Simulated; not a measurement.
# TaTi3 on several prototypes: ranking of structure types by relaxed energy in Python

Wanted for TaTi3 on several prototypes: a ranking of structure types by relaxed energy.

All numbers are computed with the Python package of the program. Level of theory: DFT LDA, plane waves, PAW.

## (1) Starting point

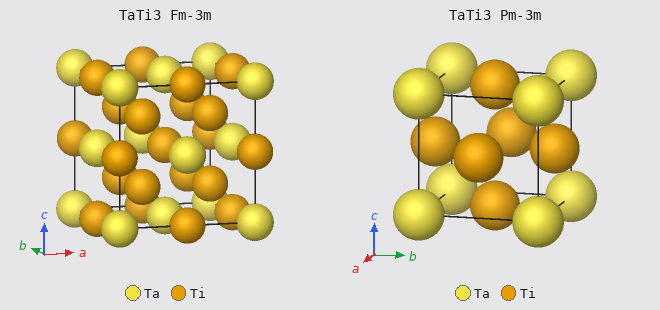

The starting structures, one conventional cell each, each at its own scale.

The script holds or builds the structure itself.

## (2) The script

Input file prototypes_tati3.py:

```python
"""Structural preference of TaTi3 among simple prototypes."""

from dataclasses import dataclass
import warnings

import dft as az
import numpy as np
import spglib


@dataclass
class Settings:
    xc: str = "lda"
    max_scf: int = 80
    ecut: int = 520
    kspacing: float = 0.26
    filling: str = "fermi_dirac"
    width_ev: float = 0.05


opts = Settings()


def fe3al(first, second, a):
    return (
        az.Lattice.fcc(a)
        .space_group(225)
        .atom(first, (0, 0, 0))
        .atom(second, (0.5, 0.5, 0.5))
        .atom(second, (0.25, 0.25, 0.25))
        .primitive()
    )


def cu3au(first, second, a):
    return (
        az.Lattice.cubic(a)
        .space_group(221)
        .atom(first, (0, 0, 0))
        .atom(second, (0, 0.5, 0.5))
    )


def reo3(A, B, a):
    return (
        az.Lattice.cubic(a)
        .space_group(221)
        .atom(A, (0, 0, 0))
        .atom(B, (0.5, 0, 0))
    )


def compute(name, crystal):
    calc = (
        crystal.calculation()
        .functional(opts.xc)
        .mixing("anderson", preconditioner="kerker")
        .scf(max_iterations=opts.max_scf)
        .basis(opts.ecut)
        .kpoints(spacing=opts.kspacing)
        .occupations(opts.filling, width=opts.width_ev)
        .stress()
        .band_table()
    )
    calc = calc.relax(force_tolerance=0.02, max_steps=60, cell=True)
    return calc.run()


def pressure_gpa(outcome):
    return float(np.trace(outcome.report["stress_gpa"]) / 3)


def space_group(outcome):
    sites = outcome.report["lattice"]["sites"]
    kinds = sorted({site["symbol"] for site in sites})
    cell = (outcome.lattice.cell_ang, [site["position_frac"] for site in sites], [kinds.index(site["symbol"]) for site in sites])
    return spglib.get_spacegroup(cell, symprec=0.01)


def volume_per_atom(outcome):
    return abs(np.linalg.det(outcome.lattice.cell_ang)) / len(outcome.lattice.sites)


def main() -> None:
    # starting lattice constants are rough guesses; the relaxation finds the rest
    warnings.simplefilter("ignore", az.DeckWarning)

    phases = {}
    phases["Fe3Al"] = fe3al("Ta", "Ti", 6.53)
    phases["Cu3Au"] = cu3au("Ta", "Ti", 4.12)
    phases["ReO3"] = reo3("Ta", "Ti", 4.49)

    done = {}
    for name, crystal in phases.items():
        done[name] = compute(name, crystal)
        print(f"{name}: {done[name].report['energy_sigma0_ev']:.4f} eV, {len(done[name].lattice.sites)} atoms")

    energy = {name: o.report["energy_sigma0_ev"] / len(o.lattice.sites) for name, o in done.items()}
    lowest = min(energy.values())
    rows = [(name, len(o.lattice.sites), 1000 * (energy[name] - lowest), pressure_gpa(o), space_group(o), volume_per_atom(o)) for name, o in done.items()]
    rows.sort(key=lambda row: row[2])
    print("     phase       atoms  dE (meV/atom)     P (GPa)  space group  V (A^3/atom)")
    for row in rows:
        print(f"{str(row[0]):>10}  {row[1]:10d}  {row[2]:13.1f}  {row[3]:10.2f}  {str(row[4]):>11}  {row[5]:12.3f}")


if __name__ == "__main__":
    main()
```

## (3) Running it

The run is started by

```bash
python prototypes_tati3.py
```

Output:

```text
Fe3Al: -17033.2021 eV, 4 atoms
Cu3Au: -17033.1540 eV, 4 atoms
ReO3: -17026.2726 eV, 4 atoms
     phase       atoms  dE (meV/atom)     P (GPa)  space group  V (A^3/atom)
     Fe3Al           4            0.0       -0.02  Fm-3m (225)        16.113
     Cu3Au           4           12.0        0.00  Pm-3m (221)        16.367
      ReO3           4         1732.4       -0.04  Pm-3m (221)        27.257
```

Wall time 74 s (1 thread of Arm Neoverse V1, shared host); peak memory 0.49 GiB.

## (4) What each run gave

The 3 runs, in the order started:

| run | space group at the end | energy from run 1 (meV/atom) | final volume (Å³/atom) | pressure (GPa) | SCF cycles in all | CPU time (s) |
| --- | --- | --- | --- | --- | --- | --- |
| 1 | Fm-3m | 0.00 | 16.11 | -0.02 | 33 | 21 |
| 2 | Pm-3m | 12.02 | 16.37 | 0.00 | 37 | 22 |
| 3 | Pm-3m | 1732.37 | 27.26 | -0.04 | 43 | 30 |

Energies are extrapolated to zero smearing width, as in the script. 

## (5) The relaxation of run 1, step by step

Relaxation path:

```
step  E - E(step 1) (eV/cell)  largest force component (eV/Å)  pressure (GPa)  volume (Å³)
   1                   0.0000                          0.0000           -9.52        69.61
   2                  -0.0085                          0.0000           11.55        59.92
   3                  -0.1614                          0.0000           -0.92        64.87
   4                  -0.1626                          0.0000           -0.03        64.45
   5                  -0.1623                          0.0000           -0.02        64.45
```

Step 1 is the start.

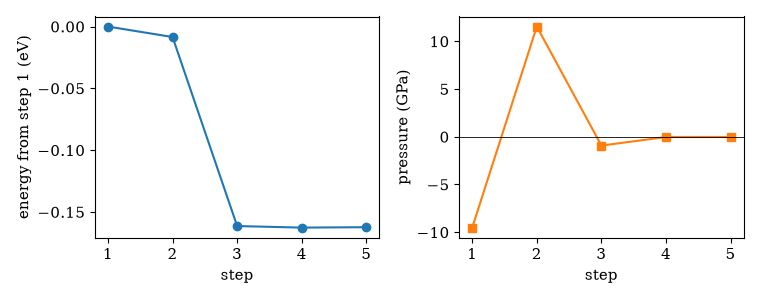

Energy and pressure along the relaxation.

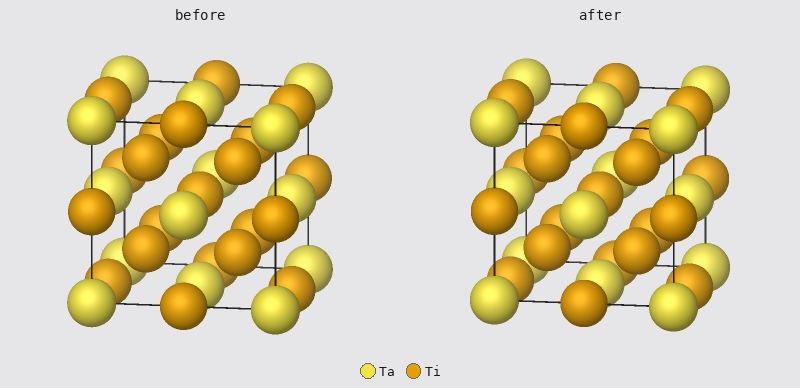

The structure before (left) and after (right) the relaxation, drawn at the same scale.

Lengths and angles in the start's conventional setting:

|  | before | after | change |
| --- | --- | --- | --- |
| a (Å) | 6.530 | 6.364 | -2.5 % |
| b (Å) | 6.530 | 6.364 | -2.5 % |
| c (Å) | 6.530 | 6.364 | -2.5 % |
| volume (Å³/atom) | 17.40 | 16.11 | -7.4 % |
| shortest distance (Å) | 2.828 | 2.756 | -2.5 % |
| space group (0.01 Å) | Fm-3m | Fm-3m | same |

Forces and stress were held to the start's 48 operations: a distortion of lower symmetry was not tested.

## (6) Path of the relaxation of run 3

Relaxation path:

```
step  E - E(step 1) (eV/cell)  largest force component (eV/Å)  pressure (GPa)  volume (Å³)
   1                   0.0000                          0.0000           17.53        90.52
   2                  -0.8220                          0.0000            3.06       104.41
   3                  -0.8617                          0.0000            0.66       107.91
   4                  -0.8638                          0.0000           -0.03       109.03
   5                  -0.8647                          0.0000           -0.04       109.03
```

Step 1 is the start.

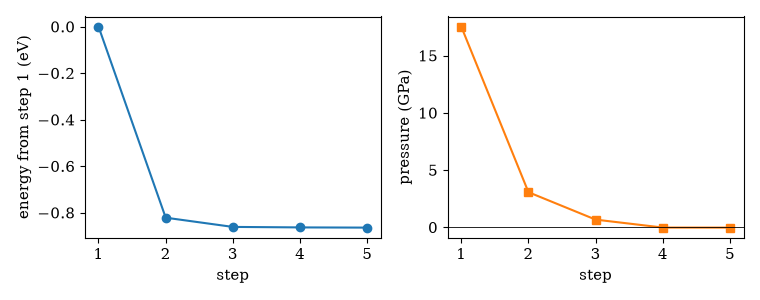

Energy and pressure along the relaxation.

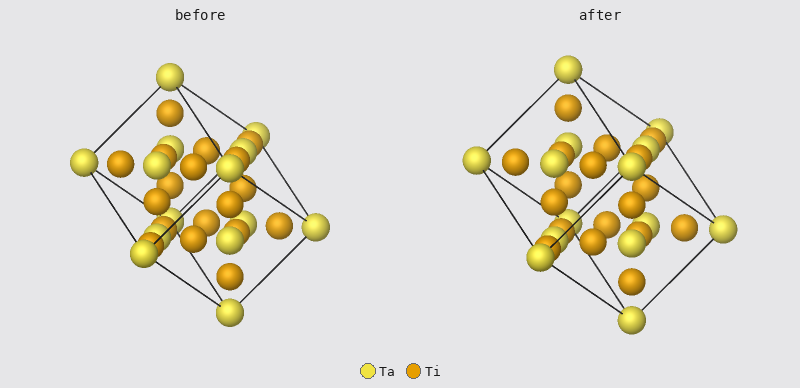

Before and after, at one scale.

|  | before | after | change |
| --- | --- | --- | --- |
| a (Å) | 4.490 | 4.777 | +6.4 % |
| b (Å) | 4.490 | 4.777 | +6.4 % |
| c (Å) | 4.490 | 4.777 | +6.4 % |
| volume (Å³/atom) | 22.63 | 27.26 | +20.4 % |
| shortest distance (Å) | 2.245 | 2.389 | +6.4 % |
| space group (0.01 Å) | Pm-3m | Pm-3m | same |

Forces and stress were held to the start's 48 operations: a distortion of lower symmetry was not tested.

## (7) Summary of results

```
        quantity          value
   runs compared              3
          lowest  run 1 (Fm-3m)
next above it by  12.0 meV/atom
```

Of those tried, run 1 (Fm-3m) is lowest; run 2 (Pm-3m) lies 12.0 meV/atom above it. In run 1, the volume shrank by 7.4 % over 3 moves, and the space group stayed Fm-3m. In run 3, over 3 moves the cell grew by 20.4 % in volume, and the space group stayed Pm-3m. The settings weren't tested for convergence. No spin polarisation was allowed. For the metals among these phases the mesh is modest: their energies are good to some meV an atom at best. A Fermi-Dirac width this large means warm electrons, whose thermal share enters the free energy. Spin-orbit coupling, which matters for elements this heavy, is left out. The cells are built on prototypes by substitution, so some may be hypothetical structures. The ranking holds among these prototypes alone, with the symmetry of each kept. Differences under a few tens of meV an atom lie within the error of mesh and functional.
